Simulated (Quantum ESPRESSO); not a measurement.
# Carriers in CO2 (invented, CdI2 type), part 2 of 5

Aim: where do the bands of CO2 (invented, CdI2 type) have their extrema, how heavy are electrons and holes, and what Seebeck coefficient follows?

Quantum ESPRESSO 7.5; DFT PBEsol, scalar-relativistic, plane waves, GBRV ultrasoft pseudopotentials.

So far, gap on the ground-state mesh (eV): step 2 (a first look on a coarse mesh) 4.61.

## (3) Relaxing the structure

Band edges move by tens of meV for each per cent of volume, so cell and ions are relaxed before anything is read from the bands.

relax.in

```
&CONTROL
  calculation   = 'vc-relax'
  prefix        = 'x'
  outdir        = './tmp'
  pseudo_dir    = './pseudo'
  tprnfor       = .true.
  tstress       = .true.
  forc_conv_thr = 2.0d-05
  etot_conv_thr = 1.0d-07
  nstep         = 40
/
&SYSTEM
  ibrav       = 0
  nat         = 3
  ntyp        = 2
  ecutwfc     = 45.0
  ecutrho     = 270.0
  occupations = 'fixed'
  nbnd        = 10
/
&ELECTRONS
  conv_thr         = 1.0d-11
  mixing_beta      = 0.7
  electron_maxstep = 100
/
&IONS
/
&CELL
  press_conv_thr = 0.1
/
ATOMIC_SPECIES
 C      12.0110  C.upf
 O      15.9990  O.upf
CELL_PARAMETERS angstrom
     2.262739861    0.000000000    0.000000000
    -1.131369930    1.959590201    0.000000000
     0.000000000    0.000000000    4.747520000
ATOMIC_POSITIONS crystal
 C      0.000000000   0.000000000   0.000000000
 O      0.333333333   0.666666667   0.194577000
 O      0.666666667   0.333333333   0.805423000
K_POINTS automatic
 12 12 4 0 0 0
```

Run with:

```console
> OMP_NUM_THREADS=1 mpirun -n 4 pw.x -nk 4 -in relax.in > relax.out
```

Log:

```text
[banners, grids, parts of the stress and lines that vanish by symmetry left out]
[banner, memory and clock lines left out]
Program PWSCF v.7.5

[...]
kinetic-energy cutoff     =      45.0000  Ry
     charge density cutoff     =     270.0000  Ry
     scf convergence threshold =      1.0E-11
[...]
energy convergence thresh.=      1.0E-07
     force convergence thresh. =      2.0E-05
     press convergence thresh. =      1.0E-01
     Exchange-correlation= SLA  PW   PSX  PSC
                           (   1   4  10   8   0   0   0)
[...]
12 Sym. Ops., with inversion, found
[...]
number of k points=    69
[...]
End of self-consistent calculation
[...]
highest occupied, lowest unoccupied level (ev):     7.1748   11.7169
!    total energy              =     -75.56430176 Ry
[...]
convergence has been achieved in  12 iterations
[...]
atom    1 type  1   force =     0.00000000    0.00000000    0.00000000
     atom    2 type  2   force =     0.00000000    0.00000000   -0.07282535
     atom    3 type  2   force =     0.00000000    0.00000000    0.07282535
     Total force =     0.102991     Total SCF correction =     0.000009
[...]
total   stress  (Ry/bohr**3)                   (kbar)     P=      143.79
[...]
number of bfgs steps    =   0
[...]
CELL_PARAMETERS (angstrom)
[...]
ATOMIC_POSITIONS (crystal)
C                0.0000000000        0.0000000000        0.0000000000
O                0.3333333330        0.6666666670        0.1864596007
O                0.6666666670        0.3333333330        0.8135403993
[...]
New effective cutoffs (rho, wfc):  290.24   48.84
[...]
End of self-consistent calculation
[...]
highest occupied, lowest unoccupied level (ev):     5.9591   10.4320
!    total energy              =     -75.57756637 Ry
[...]
convergence has been achieved in   9 iterations
[...]
atom    1 type  1   force =     0.00000000    0.00000000   -0.00000000
     atom    2 type  2   force =    -0.00000000   -0.00000000    0.03438699
     atom    3 type  2   force =    -0.00000000   -0.00000000   -0.03438699
     Total force =     0.048631     Total SCF correction =     0.000004
[...]
total   stress  (Ry/bohr**3)                   (kbar)     P=      -41.90
[...]
number of bfgs steps    =   1
[...]
CELL_PARAMETERS (angstrom)
[...]
ATOMIC_POSITIONS (crystal)
C                0.0000000000        0.0000000000       -0.0000000000
[...]
New effective cutoffs (rho, wfc):  280.86   47.22
[...]
End of self-consistent calculation
[...]
highest occupied, lowest unoccupied level (ev):     5.9663   10.6195
!    total energy              =     -75.58196676 Ry
[...]
convergence has been achieved in   9 iterations
[...]
atom    1 type  1   force =     0.00000000   -0.00000000   -0.00000000
     atom    2 type  2   force =     0.00000000    0.00000000   -0.00218768
     atom    3 type  2   force =    -0.00000000   -0.00000000    0.00218768
     Total force =     0.003094     Total SCF correction =     0.000006
[...]
total   stress  (Ry/bohr**3)                   (kbar)     P=      -19.75
[...]
number of bfgs steps    =   2
[...]
CELL_PARAMETERS (angstrom)
[...]
ATOMIC_POSITIONS (crystal)
[...]
New effective cutoffs (rho, wfc):  280.00   47.07
[...]
End of self-consistent calculation
[...]
highest occupied, lowest unoccupied level (ev):     6.0959   10.8733
!    total energy              =     -75.58212312 Ry
[...]
convergence has been achieved in   8 iterations
[...]
atom    1 type  1   force =     0.00000000    0.00000000    0.00000000
     atom    2 type  2   force =    -0.00000000   -0.00000000    0.00015893
     atom    3 type  2   force =    -0.00000000   -0.00000000   -0.00015893
     Total force =     0.000225     Total SCF correction =     0.000002
[...]
total   stress  (Ry/bohr**3)                   (kbar)     P=       17.22
[...]
number of bfgs steps    =   3
[...]
CELL_PARAMETERS (angstrom)
[...]
ATOMIC_POSITIONS (crystal)
[...]
New effective cutoffs (rho, wfc):  278.58   46.83
[...]
highest occupied, lowest unoccupied level (ev):     6.0109   10.7520
!    total energy              =     -75.58218551 Ry
[...]
convergence has been achieved in   8 iterations
[...]
atom    1 type  1   force =     0.00000000    0.00000000    0.00000000
     atom    2 type  2   force =     0.00000000    0.00000000   -0.00358062
[...]
Total force =     0.005064     Total SCF correction =     0.000001
[...]
total   stress  (Ry/bohr**3)                   (kbar)     P=        3.45
[...]
number of bfgs steps    =   4
[...]
highest occupied, lowest unoccupied level (ev):     5.9478   10.6774
!    total energy              =     -75.58223165 Ry
[...]
convergence has been achieved in   7 iterations
[...]
Total force =     0.005549     Total SCF correction =     0.000004
[...]
total   stress  (Ry/bohr**3)                   (kbar)     P=       -1.22
[...]
number of bfgs steps    =   5
[...]
highest occupied, lowest unoccupied level (ev):     5.8702   10.5956
!    total energy              =     -75.58229413 Ry
[...]
convergence has been achieved in   7 iterations
[...]
Total force =     0.005746     Total SCF correction =     0.000004
[...]
total   stress  (Ry/bohr**3)                   (kbar)     P=       -4.11
[...]
number of bfgs steps    =   6
[...]
highest occupied, lowest unoccupied level (ev):     5.4049   10.1565
!    total energy              =     -75.58264428 Ry
[...]
convergence has been achieved in   8 iterations
[...]
Total force =     0.003021     Total SCF correction =     0.000004
[...]
total   stress  (Ry/bohr**3)                   (kbar)     P=       -5.62
[...]
number of bfgs steps    =   9
[...]
highest occupied, lowest unoccupied level (ev):     5.1114    9.8893
!    total energy              =     -75.58279199 Ry
[...]
convergence has been achieved in   8 iterations
[...]
Total force =     0.000442     Total SCF correction =     0.000002
[...]
total   stress  (Ry/bohr**3)                   (kbar)     P=       -2.34
[...]
number of bfgs steps    =  10
[...]
highest occupied, lowest unoccupied level (ev):     4.7136    9.5197
!    total energy              =     -75.58287854 Ry
[...]
convergence has been achieved in   9 iterations
[...]
Total force =     0.003114     Total SCF correction =     0.000001
[...]
total   stress  (Ry/bohr**3)                   (kbar)     P=        3.46
[...]
number of bfgs steps    =  11
[...]
highest occupied, lowest unoccupied level (ev):     4.6963    9.4894
!    total energy              =     -75.58288471 Ry
[...]
convergence has been achieved in   7 iterations
[...]
Total force =     0.000261     Total SCF correction =     0.000001
[...]
total   stress  (Ry/bohr**3)                   (kbar)     P=        1.82
[...]
number of bfgs steps    =  12
[...]
highest occupied, lowest unoccupied level (ev):     4.6680    9.4596
!    total energy              =     -75.58288561 Ry
[...]
convergence has been achieved in   7 iterations
[...]
Total force =     0.000127     Total SCF correction =     0.000002
[...]
total   stress  (Ry/bohr**3)                   (kbar)     P=        1.08
[...]
number of bfgs steps    =  13
[...]
New effective cutoffs (rho, wfc):  250.34   41.75
[...]
highest occupied, lowest unoccupied level (ev):     4.6547    9.4441
!    total energy              =     -75.58288593 Ry
[...]
convergence has been achieved in   7 iterations
[...]
atom    2 type  2   force =    -0.00000000   -0.00000000   -0.00001634
     atom    3 type  2   force =     0.00000000    0.00000000    0.00001634
     Total force =     0.000023     Total SCF correction =     0.000001
[...]
total   stress  (Ry/bohr**3)                   (kbar)     P=        0.08
[...]
number of bfgs steps    =  14
[...]
CELL_PARAMETERS (angstrom)
[...]
ATOMIC_POSITIONS (crystal)
[...]
New effective cutoffs (rho, wfc):  250.33   41.75
[...]
End of self-consistent calculation
[...]
highest occupied, lowest unoccupied level (ev):     4.6550    9.4443
!    total energy              =     -75.58288594 Ry
[...]
convergence has been achieved in   5 iterations
[...]
atom    1 type  1   force =     0.00000000    0.00000000    0.00000000
     atom    2 type  2   force =    -0.00000000    0.00000000   -0.00000190
     atom    3 type  2   force =     0.00000000    0.00000000    0.00000190
     Total force =     0.000003     Total SCF correction =     0.000001
[...]
total   stress  (Ry/bohr**3)                   (kbar)     P=        0.00
[...]
bfgs converged in  16 scf cycles and  15 bfgs steps
[...]
End of BFGS Geometry Optimization
     Final enthalpy           =     -75.5828859377 Ry
     File ./tmp/x.bfgs deleted, as requested
[...]
CELL_PARAMETERS (angstrom)
[...]
ATOMIC_POSITIONS (crystal)
[...]
O                0.3333333330        0.6666666670        0.1715565343
O                0.6666666670        0.3333333330        0.8284434657
[...]
Final scf calculation at the relaxed structure.
[...]
kinetic-energy cutoff     =      45.0000  Ry
     charge density cutoff     =     270.0000  Ry
     scf convergence threshold =      1.0E-13
[...]
press convergence thresh. =      1.0E-01
     Exchange-correlation= SLA  PW   PSX  PSC
                           (   1   4  10   8   0   0   0)
[...]
12 Sym. Ops., with inversion, found
[...]
number of k points=    69
[...]
End of self-consistent calculation
[...]
highest occupied, lowest unoccupied level (ev):     4.6545    9.4432
!    total energy              =     -75.58323485 Ry
[...]
convergence has been achieved in  14 iterations
[...]
atom    1 type  1   force =     0.00000000    0.00000000    0.00000000
     atom    2 type  2   force =    -0.00000000   -0.00000000   -0.00011563
     atom    3 type  2   force =     0.00000000    0.00000000    0.00011563
     Total force =     0.000164     Total SCF correction =     0.000000
[...]
total   stress  (Ry/bohr**3)                   (kbar)     P=       -0.58
[...]
XML data file, charge density, pseudopotentials, collected wavefunctions
```

It took 28 s on 4 MPI ranks of Arm Neoverse V1, shared host; peak memory 0.08 GiB.

The steps of the relaxation:

```csv
step,energy less that of the first step (eV),largest force (eV/Å),volume (Å³)
1,0.0000,1.8724,21.05
2,-0.1805,0.8841,22.56
3,-0.2403,0.0562,22.30
4,-0.2425,0.0041,22.06
5,-0.2433,0.0921,22.19
6,-0.2439,0.1009,22.28
7,-0.2448,0.1045,22.40
8,-0.2460,0.0990,22.56
9,-0.2476,0.0837,22.78
10,-0.2496,0.0549,23.10
11,-0.2516,0.0080,23.56
12,-0.2528,0.0566,24.25
13,-0.2528,0.0047,24.30
14,-0.2528,0.0023,24.35
15,-0.2529,0.0004,24.37
16,-0.2529,0.0000,24.37
17,-0.2576,0.0030,24.37
```

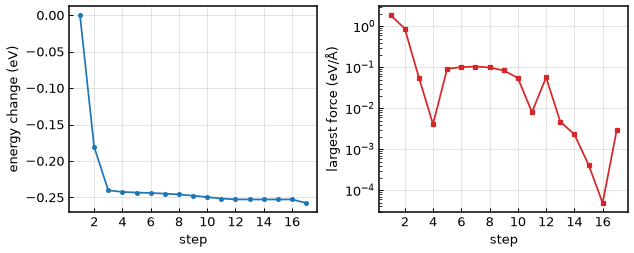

Energy and largest force along the relaxation.

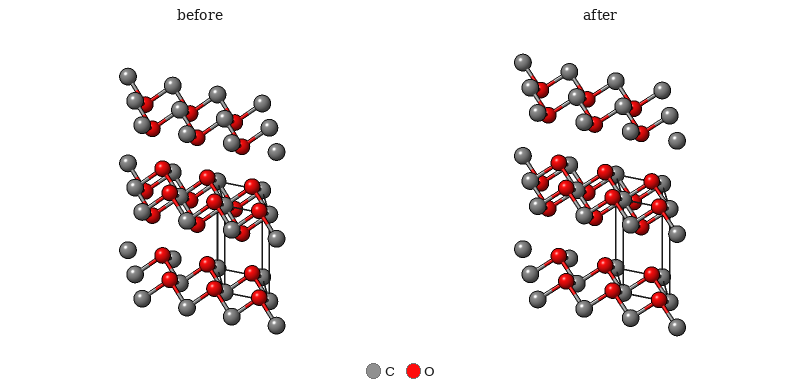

Before and after, at one scale. Bonds to atoms that aren't drawn are left out.

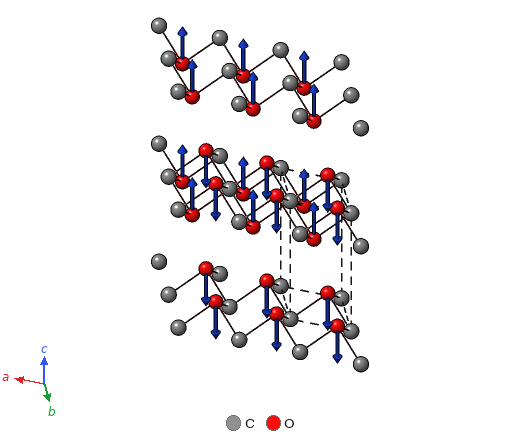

Displacements in the relaxation, exaggerated, measured against the changing cell; the longest in the cell stands for 0.12 Å. Bonds to atoms that aren't drawn are left out. 3×2×2 cells are drawn. Some periodic images of atoms are drawn too.

```csv
"conventional cell, symmetrised",before,after,change
a (Å),2.263,2.348,+3.8 %
b (Å),2.263,2.348,+3.8 %
c (Å),4.748,5.104,+7.5 %
volume (Å³/atom),7.02,8.12,+15.8 %
```

The atoms that moved most (Å, as changes of fractional coordinates times the final cell):

```csv
atom,dx,dy,dz,length
O2,0.000,0.000,-0.117,0.117
O3,0.000,0.000,0.117,0.117
```

Final coordinates:

```
CELL_PARAMETERS angstrom
2.34807 0.00000 0.00000
-1.17404 2.03349 0.00000
0.00000 0.00000 5.10364
ATOMIC_POSITIONS crystal
C 0.00000 0.00000 0.00000
O 0.33333 0.66667 0.17156
O 0.66667 0.33333 0.82844
```

This step gave:

```yaml
free_energy: -1028.3623 eV
energy_per_atom: -342.7874 eV
volume_per_atom: 8.123 Å³
pressure: -0.05767 GPa
gap_on_the_ground_state_mesh: 4.789 eV
```

The relaxation ends with a largest force of 0.0030 eV/Å.

(Part 2 of 5 ends here.)

[Launcher and loader lines and one remark on files are left out of these logs.]

[Logs are printed without paths, hosts, clocks, repeated set-up lines and the standing remarks that a program may print on its own settings, such as how far it seeks lower states.]

[Hosts, paths, dates, database ids (printed as entryN), source tags and the programs' standing remarks are cut or masked in the printed files.]
